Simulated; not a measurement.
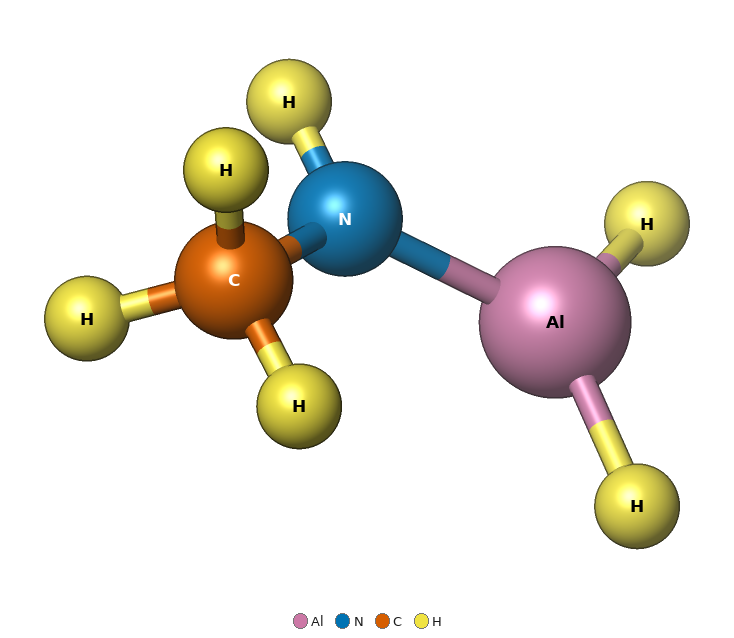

The computed structure is the end point of a PBE0-D4/def2-TZVP optimisation. Method: RKS r2SCAN0-D4/def2-TZVPP.

**Give the dispersion correction at this level.**

−3.5 kJ/mol.

Cost: the r2SCAN0-D4/def2-TZVPP run behind this (9 atoms in its input) took 2.6 s (wall time) on 4 threads of Arm Neoverse V2. The host was shared with other jobs. The program was a development build.
